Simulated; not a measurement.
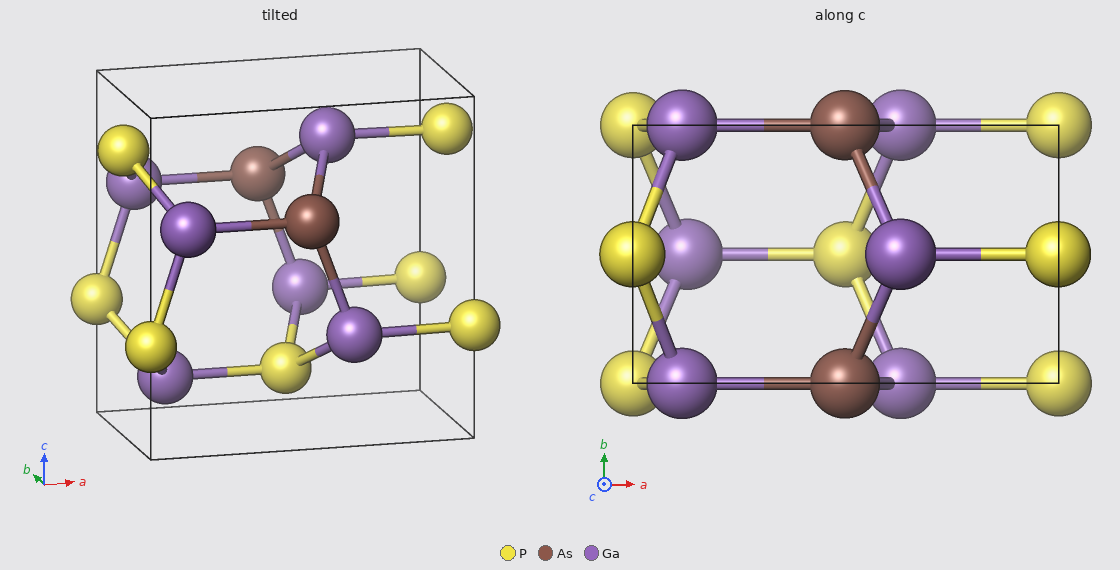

Shown here is a ball-and-stick view of the crystal, taken slightly off an axis and along the c axis. The edges of the conventional unit cell are marked.

Ga4AsP3, space group Pm (No. 6), a = 6.397 Å, b = 3.881 Å, c = 6.717 Å, α = 90.00°, β = 90.01°, γ = 90.00°. The structure was taken from a structure type filled with these elements by a generator (whether the compound takes this form wasn't checked). Earlier steps of the study, as a rule a relaxation of our own, may have changed the cell and positions, so they can lie some per cent off the listed ones. The program was used for an electronic-structure calculation on it.

This one geometry was computed with an electronic-structure code (DFT, plane waves, PAW) at five levels of theory: PBE0, r2SCAN, HSE06, PBE with spin-orbit coupling and PBE. It was relaxed beforehand with r2SCAN.

### Which level gives the highest pressure at this volume, and what does that say about its equilibrium volume?

Highest: PBE with spin-orbit coupling (2.5 GPa) and PBE (2.5 GPa), which points to the largest equilibrium volume. Lowest, with the smallest volume: PBE0 (0.4 GPa) and r2SCAN (0.0 GPa). Levels within 0.5 GPa of each other can't be told apart.

### How does the band gap change with the level of theory?

PBE with spin-orbit coupling: a gap of 1.08 eV, direct; PBE: a gap of 1.12 eV, direct; r2SCAN: a gap of 1.49 eV, direct; HSE06: a gap of 1.92 eV, direct; PBE0: a gap of 2.60 eV, direct.

### Collect the results in a table.

| level | cutoff (eV) | k-mesh of the run's cell | gap (eV) | pressure (GPa) |
| --- | --- | --- | --- | --- |
| PBE0 | 420 | 2×4×2 | 2.60 | 0.4 |
| r2SCAN | 500 | 4×6×4 | 1.49 | 0.0 |
| HSE06 | 420 | 2×4×2 | 1.92 | 0.6 |
| PBE with spin-orbit coupling | 420 | 4×6×4 | 1.08 | 2.5 |
| PBE | 420 | 4×6×4 | 1.12 | 2.5 |

Gaps are taken on the k-mesh, the band path or extra points of each run.

Cost: 5 timed runs behind this (inputs of 8 atoms) needed 12 to 69 s of wall time each (median 49 s), on 4 threads of Intel Xeon Platinum 8375C (Ice Lake). Of these: PBE band structure, 12 s; r2SCAN single point, 14 s; PBE0 single point, 68 s; HSE06 single point, 69 s. Launch command: `dft run input.yaml --threads 4 --pin off --max-ram 6451MiB --backend cpu --events-out ev --progress --plain --runs-dir out`. This isn't a like-for-like benchmark. The hosts were shared, so the times are rough. The program was a development build.
